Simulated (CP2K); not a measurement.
# The C K edge of 3-formylfuran in the gas phase

3-formylfuran (C₅H₄O₂) as a free molecule: its C 1s excitations, computed by linear-response time-dependent DFT in CP2K (PBE with 45 % exact exchange, aug-cc-pVDZ basis) at a relaxed geometry; the core level is corrected by the GW2X method. Each line is drawn as a Gaussian of 0.6 eV full width. Dashed lines mark the ionisation thresholds.

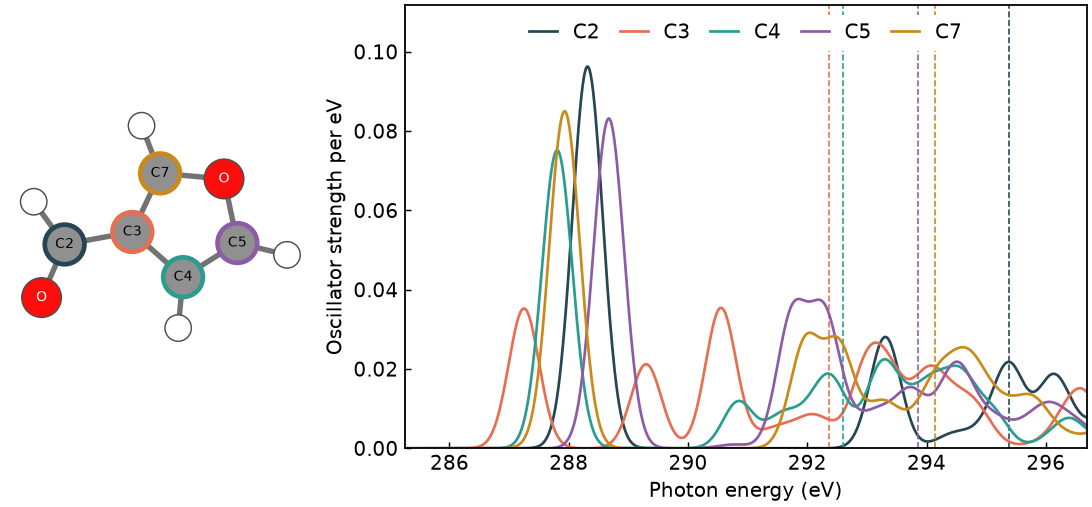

The first maxima lie at 287.2 eV for C3 (bonded to three C), 287.8 eV for C4 (bonded to two C and H), 287.9 eV for C7 (bonded to C, O and H), 288.3 eV for C2 (bonded to C, O and H) and 288.7 eV for C5 (bonded to C, O and H). The level of C2 is the deepest: its ionisation energy, 295.4 eV, exceeds that of C3 by 3.0 eV. Against measured spectra such C 1s lines come out up to 2.5 eV too high, by how much varies from molecule to molecule. Vibrations aren't included. Lines above the threshold stand for a continuum and depend on the basis set.

Run time: 50 s on 2 threads of Arm Neoverse V1, shared host (CP2K, core-level spectrum, PBEh(45%), all-electron, C5H4O2, 11 atoms, basis aug-cc-pVDZ).
